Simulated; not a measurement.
# Screening of a field by 1T-SnSSe under 1T-MgBr₂

1T-SnSSe under 1T-MgBr₂ in a weak electric field along the normal (PBE-D3(BJ) in the unnamed code), with the atoms held in place. The curve is the change of the local field over that of the applied one, averaged over planes and then over 2.8 Å along z; ticks mark the 6 atomic layers.

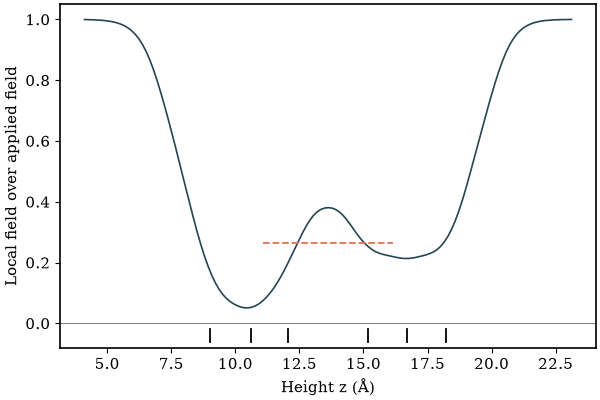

At the edges of the plot the field comes close to the applied one. In the middle it averages 0.26 of the applied field (dashed), whose inverse, about 3.8, is a rough figure for the permittivity of the interior across the layers, from the electrons alone since the atoms are held. It isn't uniform: in the inner half of that range it swings between 0.27 and 0.38, weakest within the layers, where the electrons are, and strongest in the gaps between them. Both sheets share one cell in the plane, so at least one of them is strained.

Values given without a source come from calculations.

Measured cost of this study's runs, whether or not they are used above (unnamed code, PBE-D3(BJ), MgSnSeSBr2, 6 atoms, k-mesh 12×12×1, cutoff 420 eV), all on 2 threads of Intel Xeon at 2.50GHz (Skylake/Cascade Lake), shared host:

| run | runs | wall time |
| --- | --- | --- |
| SCF, bands and DOS | 1 | 61 s |
| SCF and bands | 2 | 66 to 68 s each |
